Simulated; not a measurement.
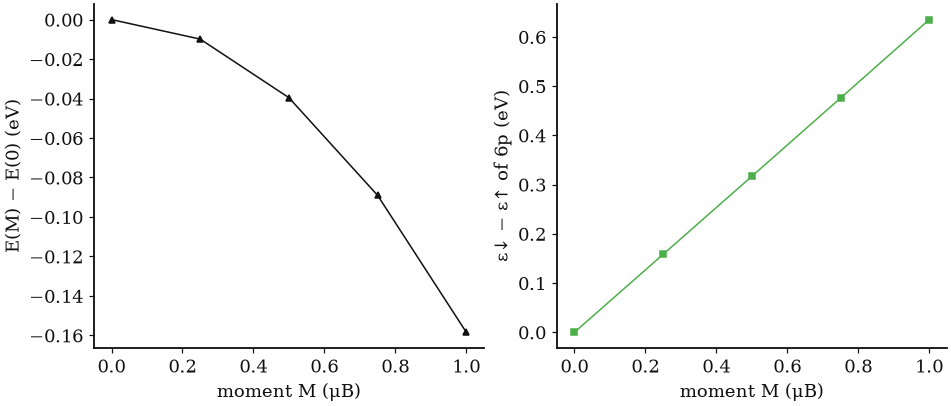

For Ra³⁺ in [Xe] 4f14 5d10 6s2 6p5, the spin moment of the 6p shell is fixed at a series of values. Computed with the in-house radial solver: scalar-relativistic Kohn-Sham, LDA (Slater exchange, Perdew-Wang correlation), spin-polarised, spherical densities, point nucleus. The plot shows the energy and the exchange splitting.

Describe both curves.

Answer. The energy falls with the moment, to −0.158 eV at M = 1 μB, the largest moment run; with one electron or hole in the shell the exact energy would hardly depend on M, so most of the fall is the functional's fractional-spin error. A fit E = −I M²/4 gives an exchange integral I of about 0.63 eV, and the exchange splitting grows nearly in proportion to M, to 0.635 eV (0.64 eV per μB).

Timing: 5 timed runs behind this took 0.35 s of wall time each, on one thread (processor not recorded).
